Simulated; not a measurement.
# BaS: single-point calculation

- system: BaS (Fm-3m, 2 atoms in the cell)
- method: DFT, PBEsol, plane waves, PAW, spin-orbit coupling

The structure was built on a prototype by a generator; it need not be a known phase.

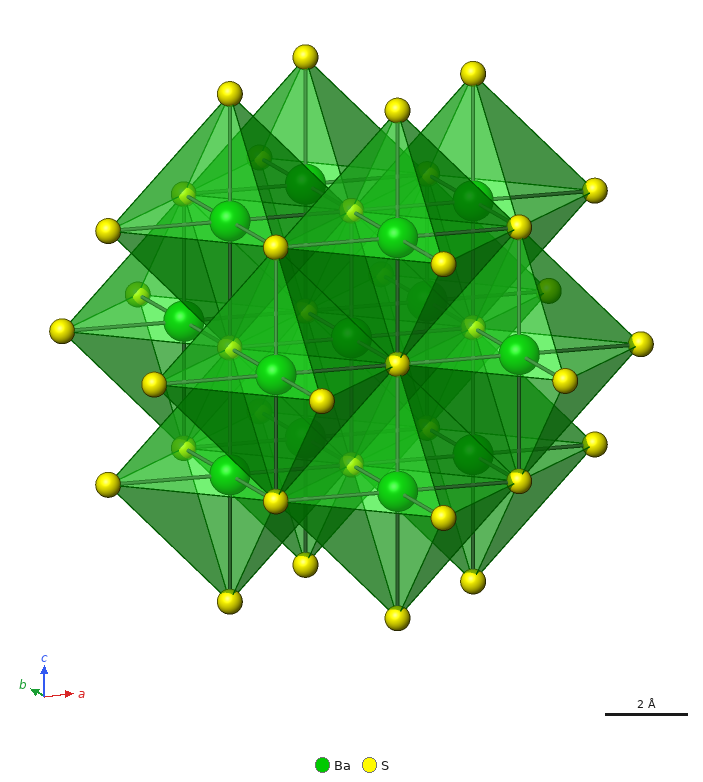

**Figure 1.** The structure (polyhedral view of the cell 4 times as large as that of the calculation, set on its symmetry axes, seen slightly off an axis; polyhedra are completed across the faces of the cell).

Results in brief

```tsv
quantity	value
outcome	converged
space group (tolerance 0.01 Å)	Fm-3m (225)
electrons treated	16
free energy	−6756.4635 eV
Fermi energy	6.760 eV
gap on the k-point mesh	2.19 eV
net moment of the cell	0.00 μB
integrated absolute moment	0.00 μB
pressure	−1.16 GPa
largest force (length of the vector)	under 0.001 eV/Å
hardware	4 threads of Arm Neoverse V1, 24 GiB of memory available, shared host
wall time	6 s (CPU time 21 s)
peak memory	0.56 GiB
```

Remarks

Settings chosen away from the usual ones: kpoints.mp_grid.shift = [0.5, 0.5, 0.5], basis.ecutwfc = "350 eV". These settings are looser than, or depart from, a standard set-up, so the numbers are not reference values for this system. Warnings of the run: the cutoff is below the recommended one; the k-point mesh lowers the symmetry that the run can use.

Input file
```yaml
crystal:
  lattice:
    - [0.0, 3.193750825, 3.193750825]
    - [3.193750825, 0.0, 3.193750825]
    - [3.193750825, 3.193750825, 0.0]
  atoms:
    - { symbol: Ba, position: [0.5, 0.5, 0.5] }
    - { symbol: S, position: [0.0, 0.0, 0.0] }
basis:
  ecutwfc: "350 eV"
  ecutrho_ratio: 4
kpoints:
  mp_grid: { grid: [8, 8, 8], shift: [0.5, 0.5, 0.5] }
hamiltonian:
  xc: pbesol
scf:
  occupations: { method: gaussian, width: 0.05 }
output:
  forces: true
  stress: true
  write_density: true
  write_potential: true
  elf: true
  volumetric_format: npy
magnetization:
  noncollinear: true
  spin_orbit: true
```

Command:
```bash
dft run input.yaml --threads 4 --pin off --max-ram 9216MiB --backend cpu --events-out ev --progress --plain --runs-dir out
```

Log
```
Warning: basis.ecutwfc = 350 eV is below the records' recommended 420 eV, and the density's cutoff is lower with it unless basis.ecutrho_ratio is high enough to keep the records' density cutoff: compare with a run at a higher cutoff
Warning: basis.ecutrho_ratio = 4 (ecutrho = 1400 eV) is below the records' recommended 1680 eV
Warning: crystal.symmetry: narrowed to the stabiliser of the k-point mesh — unitary ops 48 → 12, anti-unitary 48 → 12; excluded 72 operations that carry a point of the 8×8×8 mesh (shift [0.5, 0.5, 0.5]) off the mesh (the run samples exactly the mesh kpoints.mp_grid names, as under crystal.symmetry.detect: false, and its converged state has the mesh's symmetry, not the crystal's; ε∞, the Born charges and the force constants of a linear response (`dielectric:` by the response, `phonons.method: dfpt`) are averaged over those of the crystal's operations that the state keeps within a tolerance, where `mesh_tensors`, `unaveraged_element` or `gamma_mean_max_change_ev_ang2` stands beside them; a row that `dielectric.field_direction` solves alone is averaged likewise, with nothing beside; a Γ-centred mesh of equal divisions is mapped onto itself by every operation and keeps the whole group, as does a half-shifted one under kpoints.further_shifts: images)
Engine: dft, aarch64-unknown-linux-gnu
Pseudopotentials: kind: paw_fr
Pseudopotential: Ba, paw_fr, valence charge 10, recommended cutoff 420 eV (normal), Ba.paw#standard-fr
Pseudopotential: S, paw_fr, valence charge 6, recommended cutoff 420 eV (normal), S.paw#standard-fr
Functional definition: PBEsol
  exchange = pbesol_x
  correlation = pbesol_c
non-collinear run that drives no moment, with spin-orbit: no starting moment large enough to seed its density (crystal.atoms[].spin), no starting occupations that ask for one, no magnetisation constraint and no magnetic field, so the semilocal B_xc is pinned to zero
Crystal: 2 atoms, lattice volume = 65.153 Å³
Basis set: ecut = 350 eV, 941 PW (Γ), exchange–correlation on 60×60×60 points (8 copies of the dense FFT grid, shifted against one another)
Bands: 24, of which v1, the nominal top of the filled ones, is band 16 counted from 1 (15 counted from 0)
Symmetry: 12 space group operations + 12 with time reversal
k-points: 60 of 512
Projection manifold: j_resolved (fully-relativistic pseudo-atomic orbitals)
Non-local potential: Ba, projectors of the file, l = 0: 3, l = 1: 4, l = 2: 4, l = 3: 4
Non-local potential: S, projectors of the file, l = 0: 2, l = 1: 4, l = 2: 4
PAW form: soft (Blöchl's): semilocal exchange-correlation on the pseudo side does not see the compensation charge
PAW frozen core: Ba, regenerated for the run's functional, and the local potential with it (the file was generated under x = pbe(κ = 0.804, μ = 0.2195149727645171), c = pbe(β = 0.06672455060314922))
PAW frozen core: S, regenerated for the run's functional, and the local potential with it (the file was generated under x = pbe(κ = 0.804, μ = 0.2195149727645171), c = pbe(β = 0.06672455060314922))
PAW one-centre angular grid: Ba, 194 points (default); XC on 64 Gauss nodes
PAW one-centre angular grid: S, 110 points (default); XC on 64 Gauss nodes
Initial density: superposition of atomic densities (chi_scale 0.1, normalization cell, long waves kept (reshape's long-wave potential 0.00 eV rms))
Initial wavefunctions: pseudopotential atomic-orbital guess
Functional: x = pbesol(κ = 0.804, μ = 0.12345679012345678), c = pbesol(β = 0.046)
SCF iter   1: F=—  HF=-6756.617518 eV  |F-HF|=—  |Δ(HF+E_count)|=         —  Δρ=2.30e-2  dr2=5.69e-1  dr2_m=0.00e0 (ungated)  ethr=3.10e-3  |M|=0.00e0 ∫|m|=0.00e0 μB  |m|>n=0.0e0 m-floor=0.0e0 τ_xc=0.0e0  β_m=0.30  ⟨swp⟩=11.0  Hψ=4784  notcnv=0
preconditioner: auto → none  [insulator: Δε(μ)=1.802 eV  Ē_g=11.859 eV  σ=0.050 eV  W_gap=1.00  n_scr=14 (ndim 8)  ℏωp=17.2 eV  f_vac=0.000  D(μ)=0.00/eV (n_scr^D=0)  ε∞_Penn≈3.1]
SCF iter   2: F=—  HF=-6756.477413 eV  |F-HF|=—  |Δ(HF+E_count)|=   1.40e-1  Δρ=1.23e-2  dr2=1.52e-1  dr2_m=0.00e0 (ungated)  ethr=3.10e-3  |M|=0.00e0 ∫|m|=0.00e0 μB  |m|>n=0.0e0 m-floor=0.0e0 τ_xc=0.0e0  β_m=0.42  ⟨swp⟩=3.6  Hψ=1514  notcnv=0  defer=198
SCF iter   3: F=—  HF=-6756.458395 eV  |F-HF|=—  |Δ(HF+E_count)|=   1.90e-2  Δρ=5.18e-3  dr2=2.01e-2  dr2_m=0.00e0 (ungated)  ethr=9.49e-4  |M|=0.00e0 ∫|m|=0.00e0 μB  |m|>n=0.0e0 m-floor=0.0e0 τ_xc=0.0e0  β_m=0.50  ⟨swp⟩=3.2  Hψ=1168  notcnv=0  defer=198
SCF iter   4: F=—  HF=-6756.463043 eV  |F-HF|=—  |Δ(HF+E_count)|=   4.65e-3  Δρ=1.17e-3  dr2=9.58e-4  dr2_m=0.00e0 (ungated)  ethr=1.26e-4  |M|=0.00e0 ∫|m|=0.00e0 μB  |m|>n=0.0e0 m-floor=0.0e0 τ_xc=0.0e0  β_m=0.60  ⟨swp⟩=2.8  Hψ=1144  notcnv=0  defer=198
SCF iter   5: F=—  HF=-6756.463520 eV  |F-HF|=—  |Δ(HF+E_count)|=   4.77e-4  Δρ=1.11e-4  dr2=3.85e-6  dr2_m=0.00e0 (ungated)  ethr=5.99e-6  |M|=0.00e0 ∫|m|=0.00e0 μB  |m|>n=0.0e0 m-floor=0.0e0 τ_xc=0.0e0  β_m=0.80  ⟨swp⟩=3.0  Hψ=1127  notcnv=0  defer=198
SCF iter   6: F=—  HF=-6756.463524 eV  |F-HF|=—  |Δ(HF+E_count)|=   4.33e-6  Δρ=1.15e-5  dr2=8.43e-8  dr2_m=0.00e0 (ungated)  ethr=6.25e-10  |M|=0.00e0 ∫|m|=0.00e0 μB  |m|>n=0.0e0 m-floor=0.0e0 τ_xc=0.0e0  β_m=0.88  ⟨swp⟩=13.1  Hψ=6584  notcnv=0
SCF iter   7: F=-6756.463524 eV  HF=-6756.463524 eV  |F-HF|=3.68e-10  |Δ(HF+E_count)|=   9.72e-8  Δρ=1.31e-6  dr2=2.07e-9  dr2_m=0.00e0 (ungated)  ethr=5.27e-10  |M|=0.00e0 ∫|m|=0.00e0 μB  |m|>n=0.0e0 m-floor=0.0e0 τ_xc=0.0e0  ⟨swp⟩=6.0  Hψ=4323  notcnv=0
SCF 1 converged in 7 iterations: F = -6756.463524 eV  dr2 = 2.07e-9
  greatest PAW one-centre occupation: 0.955 electrons in one spin orbital (limit 2), on the Ba atom at site 0 (counted from 0), in its partial waves of l = 0
SCF converged after 7 iterations
Magnetization: |M| = 0.0000 μB,  M = (+0.0000, +0.0000, +0.0000) μB
Absolute magnetization: 0.0000 μB (∫|m|)
  site 0: m = (+0.0000, +0.0000, +0.0000) μB, |m| = 0.0000 μB  (R = 1.32 Å)
  site 1: m = (+0.0000, +0.0000, +0.0000) μB, |m| = 0.0000 μB  (R = 1.32 Å)
Free energy (F): -6756.463524 eV
Harris-Foulkes:  -6756.463524 eV  (|F-HF|=3.68e-10)
Internal energy: -6756.463524 eV  (E = F + TS)
E sigma→0 (E₀):  -6756.463524 eV
Fermi energy:    6.759562 eV
--- Per-component energies (eV) ---
  E_band       = -52.833088
  E_kinetic    = 275.840826
  E_local      = -402.833881  (includes V_loc(G=0)·N_el)
  E_nonlocal   = 86.619347
  E_hartree    = 126.874225
  E_xc         = -263.849163
  E_vxc        = -224.035121  (∫ρ·V_xc dr)
  E_paw        = -5729.091823  (= ΣΔE_a)
  E_vpaw       = -42.172378  (= ΣTr[D̂ρ^β])
  E_aug_tail   = 0.000000  (compensation charges beyond the density's cutoff)
  E_ewald      = -850.237345
  E_core_change = 0.214290  (= ΣΔE_core)
  E_smearing   = -0.000000  (= −TS)
  E_closure    = -0.000000  (closes the sum)
  Σ components = -6756.463524   (vs F -6756.463524, Δ=0.00e0)
--- Forces (eV/Å), atoms counted from 1 ---
  atom   1  Ba     0.00000000     0.00000000    -0.00000000
  atom   2  S     -0.00000000     0.00000000    -0.00000000
  max |Σ_I F_I| component: 9.93e-30 eV/Å
--- Stress (GPa, compression-positive) ---
       -1.161788      -0.000150      -0.000150
       -0.000150      -1.161788      -0.000150
       -0.000150      -0.000150      -1.161788
  P = ⅓ Tr σ = -1.1618 GPa (-11.618 kbar)
--- Band table (eV; the first three rows and the last of 60) ---
  k-point 0: bands = ["-20.1984", "-20.1984", "-6.7254", "-6.7254", "-4.8612", "-4.8612", "-4.6459", "-4.6459", "-4.3745", "-4.3745", "5.5036", "5.5036", "5.6302", "5.6302", "5.6655", "5.6655", "9.3249", "9.3249", "9.5492", "9.5492", "9.5947", "9.5947", "9.6470", "9.6470"]
  k-point 1: bands = ["-20.1898", "-20.1898", "-6.7931", "-6.7931", "-5.1570", "-5.1570", "-4.6606", "-4.6606", "-3.9999", "-3.9999", "5.0357", "5.0357", "5.3125", "5.3125", "5.5420", "5.5420", "9.4761", "9.4761", "9.7942", "9.7942", "9.9015", "9.9015", "10.1481", "10.1481"]
  k-point 2: bands = ["-20.1731", "-20.1731", "-6.9287", "-6.9287", "-5.4195", "-5.4195", "-4.6791", "-4.6791", "-3.5911", "-3.5911", "4.3892", "4.3892", "4.9330", "4.9330", "5.1584", "5.1584", "9.6813", "9.6813", "10.3955", "10.3955", "10.8791", "10.8791", "11.0563", "11.0563"]
  k-point 59: bands = ["-20.1515", "-20.1515", "-7.0733", "-7.0733", "-5.5805", "-5.5805", "-4.7343", "-4.7343", "-3.3314", "-3.3314", "3.9406", "3.9406", "4.6957", "4.6957", "4.7882", "4.7882", "10.6682", "10.6682", "10.9624", "10.9624", "11.8411", "11.8411", "12.4849", "12.4849"]
```

File rho_z.tsv
```
# z_ang	rho[e/angstrom^3]	m_x[e/angstrom^3]	m_y[e/angstrom^3]	m_z[e/angstrom^3]	m_norm[e/angstrom^3]
# format = dft-planar-average/11
# lattice	0.000000000	3.193750825	3.193750825
# lattice	3.193750825	0.000000000	3.193750825
# lattice	3.193750825	3.193750825	0.000000000
# sites	2
# site	56	3.193750825	3.193750825	3.193750825
# site	16	0.000000000	0.000000000	0.000000000
0.000000	2.384042e-1	0.000000e0	0.000000e0	0.000000e0	0.000000e0
0.150555	2.391285e-1	0.000000e0	0.000000e0	0.000000e0	0.000000e0
0.301110	2.393589e-1	0.000000e0	0.000000e0	0.000000e0	0.000000e0
0.451665	2.351904e-1	0.000000e0	0.000000e0	0.000000e0	0.000000e0
0.602219	2.247827e-1	0.000000e0	0.000000e0	0.000000e0	0.000000e0
0.752774	2.109941e-1	0.000000e0	0.000000e0	0.000000e0	0.000000e0
0.903329	2.005094e-1	0.000000e0	0.000000e0	0.000000e0	0.000000e0
1.053884	2.001673e-1	0.000000e0	0.000000e0	0.000000e0	0.000000e0
1.204439	2.128978e-1	0.000000e0	0.000000e0	0.000000e0	0.000000e0
1.354994	2.356284e-1	0.000000e0	0.000000e0	0.000000e0	0.000000e0
1.505549	2.606694e-1	0.000000e0	0.000000e0	0.000000e0	0.000000e0
1.656103	2.801981e-1	0.000000e0	0.000000e0	0.000000e0	0.000000e0
1.806658	2.907062e-1	0.000000e0	0.000000e0	0.000000e0	0.000000e0
1.957213	2.938682e-1	0.000000e0	0.000000e0	0.000000e0	0.000000e0
2.107768	2.936976e-1	0.000000e0	0.000000e0	0.000000e0	0.000000e0
2.258323	2.932986e-1	0.000000e0	0.000000e0	0.000000e0	0.000000e0
2.408878	2.936976e-1	0.000000e0	0.000000e0	0.000000e0	0.000000e0
2.559433	2.938682e-1	0.000000e0	0.000000e0	0.000000e0	0.000000e0
2.709987	2.907062e-1	0.000000e0	0.000000e0	0.000000e0	0.000000e0
2.860542	2.801981e-1	0.000000e0	0.000000e0	0.000000e0	0.000000e0
3.011097	2.606694e-1	0.000000e0	0.000000e0	0.000000e0	0.000000e0
3.161652	2.356284e-1	0.000000e0	0.000000e0	0.000000e0	0.000000e0
3.312207	2.128978e-1	0.000000e0	0.000000e0	0.000000e0	0.000000e0
3.462762	2.001673e-1	0.000000e0	0.000000e0	0.000000e0	0.000000e0
3.613317	2.005094e-1	0.000000e0	0.000000e0	0.000000e0	0.000000e0
3.763871	2.109941e-1	0.000000e0	0.000000e0	0.000000e0	0.000000e0
3.914426	2.247827e-1	0.000000e0	0.000000e0	0.000000e0	0.000000e0
4.064981	2.351904e-1	0.000000e0	0.000000e0	0.000000e0	0.000000e0
4.215536	2.393589e-1	0.000000e0	0.000000e0	0.000000e0	0.000000e0
4.366091	2.391285e-1	0.000000e0	0.000000e0	0.000000e0	0.000000e0
```
